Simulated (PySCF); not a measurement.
Polarizability calculation, with input and output: MoH₄O₄

- system: MoH₄O₄ (Mo(OH)4), multiplicity 3, SMILES [OH][Mo]([OH])([OH])[OH]
- method: HF/def2-SVP, UHF, core potentials def2-svp (PySCF 2.14.0)

The geometry comes from this level: GFN2-xTB.

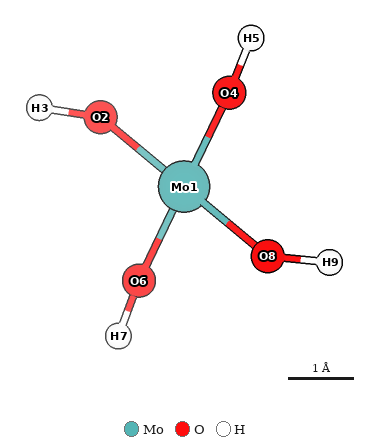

**Figure 1.** The structure as given in the input (ball-and-stick view, seen at a tilt; atoms are numbered from 1 in the order of the input). Sticks mark near contacts. Bond lengths as drawn: H–O 0.96 Å and Mo–O 1.73 to 1.94 Å.

Summary

| quantity | value |
| --- | --- |
| outcome | converged |
| total energy | −369.090165 hartree |
| basis functions | 107 |
| ⟨S²⟩ | 2.017 |
| dipole moment | 0.10 D |
| hardware | 1 thread of Arm Neoverse V2, 24 GiB of memory available, shared host |
| wall time | 52 s |
| peak memory | 0.12 GiB |

Input file (calc.py)
```python
import numpy
from pyscf import gto, scf
from pyscf.prop.polarizability import uhf

mol = gto.M(
    atom='start.xyz',
    max_memory=40,
    ecp={'Mo': 'def2-svp'},
    spin=2,
    basis='def2-svp',
    verbose=3,
)

mf = scf.UHF(mol)
mf.max_cycle = 60
mf.direct_scf_tol = 1e-10
mf.conv_tol = 1e-08
mf.kernel()

energy = mf.e_tot
print(f'total energy: {energy:.8f} hartree')
pol = uhf.Polarizability(mf)
alpha = pol.polarizability()
print('isotropic polarizability %.4f bohr^3' % (numpy.trace(alpha) / 3))
alpha_w = pol.polarizability_with_freq(freq=0.0774)
beta = pol.hyper_polarizability()
```

File start.xyz
```
9

Mo    -0.003440     0.007930     0.000350
O      0.334490     1.396380     1.306720
H     -0.077320     1.642960     2.137370
O      1.453340    -0.791730     0.488270
H      2.271670    -1.181250     0.810220
O     -1.462540     0.799580    -0.490440
H     -2.283910     1.167710    -0.828560
O     -0.343100    -1.383020    -1.312140
H      0.110810    -1.658550    -2.111780
```

Launched with:
```bash
OMP_NUM_THREADS=1 python calc.py
```

Log
```
WARN: HOMO -0.334780138452995 >= LUMO -0.347375009267132

converged SCF energy = -369.090165333991  <S^2> = 2.0174818  2S+1 = 3.011632
total energy: -369.09016533 hartree
isotropic polarizability 40.6928 bohr^3
```
